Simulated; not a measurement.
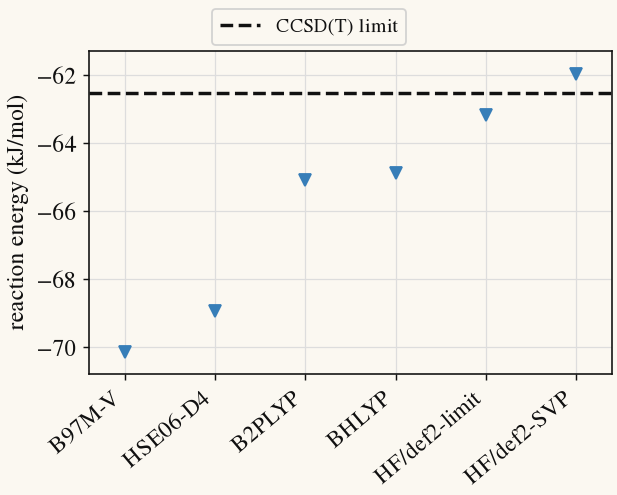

Electronic reaction energy of CH₅ISi ([SiH3]CI) + CH₄OS (OCS) → CH₆OSSi (OCS[SiH3]) + CH₃I (CI) (SMILES in brackets) at several levels (functionals in def2-TZVPP unless a basis is named), isolated molecules at PBE0-D4 triple-zeta geometries, minima by their frequencies, no zero-point or thermal terms. The line is frozen-core CCSD(T) at the basis limit (MP2 extrapolated from triple and quadruple zeta, plus CCSD(T) less MP2 in a smaller set). B2PLYP holds a correlation term that converges slowly with the basis, so part of the distance to the limit is basis error. No dispersion term is added to B2PLYP and BHLYP. The distance of HF/def2-SVP to the limit includes basis error. Core potentials past Kr.

> What do zero-point energy and temperature add?

Zero-point change 6.9 kJ/mol; at 298.15 K and 1 bar the CCSD(T) limit plus thermal terms gives an enthalpy of reaction of −55.1 and a free energy of −53.9 kJ/mol (harmonic PBE0-D4 modes, ideal gas).

> Which level comes closest to the line (CCSD(T) limit), and which misses most?

Closest HF/def2-SVP (−62.0 kJ/mol), against −62.5 kJ/mol; farthest B97M-V (−70.1 kJ/mol).

Caveats: outer-core shells are correlated without core-valence functions, which makes the correlated values less sure; spin-orbit coupling is left out, and with I it can shift these values; one conformer of each flexible molecule.
